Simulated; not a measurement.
# Single-point calculation, with input and output: C$_{2}$H$_{3}$F$_{2}$

- system: C$_{2}$H$_{3}$F$_{2}$, multiplicity 2
- method: MP2/def2-TZVP, UHF

The geometry was optimised with wB97X-V/def2-SVP.

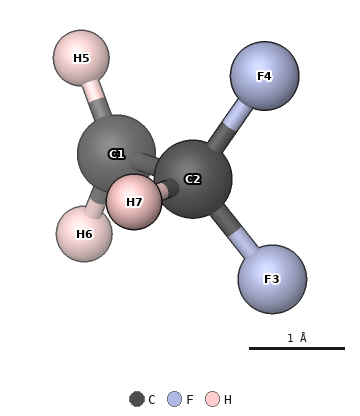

**Figure 1.** The structure as given in the input (ball-and-stick view, seen at a tilt; atoms are numbered from 1 in the order of the input).

Input file:
```yaml
crystal:
  periodic: [false, false, false]
  atoms:
    - {symbol: C, position_ang: [-0.477095, 0.740651, -0.020895]}
    - {symbol: C, position_ang: [0.348099, -0.493346, -0.006560]}
    - {symbol: F, position_ang: [0.504198, -0.948028, 1.265836]}
    - {symbol: F, position_ang: [-0.246745, -1.472897, -0.738244]}
    - {symbol: H, position_ang: [-1.057285, 0.986776, -0.913509]}
    - {symbol: H, position_ang: [-0.375352, 1.461660, 0.793850]}
    - {symbol: H, position_ang: [1.365379, -0.342815, -0.426377]}
basis:
  gaussian:
    orbitals: def2-TZVP
correlation:
  method: mp2
  frozen_orbitals: {C: 1, F: 1, H: 0}
magnetization:
  spin_polarized: true
  initial_magnetization: 1
```

Run on 1 thread of Arm Neoverse V2, 24 GiB of memory available, shared host.

Launched with:
```bash
dft run input.yaml --threads 1 --pin off --max-ram 3480MiB --events-out events.jsonl --progress --plain --runs-dir runs
```

Log:
```
Functional definition: HF
  name "HF"
  exchange = exact_x
  correlation = 0
969 factors; integrals over basis functions are off by at most 1.2e-3 eV
mean field evaluation 1: about -7519.4036 eV, gradient 2.4e1 eV
mean field evaluation 2: about -7519.4069 eV, gradient 2.4e1 eV
mean field evaluation 4: about -7521.9727 eV, gradient 2.9e0 eV
mean field evaluation 8: about -7522.0489 eV, gradient 1.6e-1 eV
mean field -7522.04941521 eV, -276.4302173807 hartree, gradient 2.7e-6 eV, S^2 0.762624; 0 other end points of the search recorded, 0 dependent functions left out
4 core orbitals not correlated: weight in the atoms' cores, before any rotation towards them, 1.000 or more for the frozen orbitals, at most 0.000 for the correlated occupied ones
reference -7522.04941521 eV, -276.4302173807 hartree; 13, 12 occupied and 125, 126 virtual orbitals, 969 factors
second order -21.59520916 eV of doubles, -0.00000000 eV of singles
Total energy: -7543.64462437 eV, -277.2238266796 hartree
```

Results in brief:

- outcome: converged
- total energy: −277.223827 hartree
- SCF energy: −276.430217 hartree
- MP2 energy: −277.223827 hartree
- correlation energy: −0.793609 hartree
- basis functions: 142
- ⟨S²⟩: 0.763
- SCF solution under orbital rotations: stable
- wall time: 2.7 s
- peak memory: 0.26 GiB
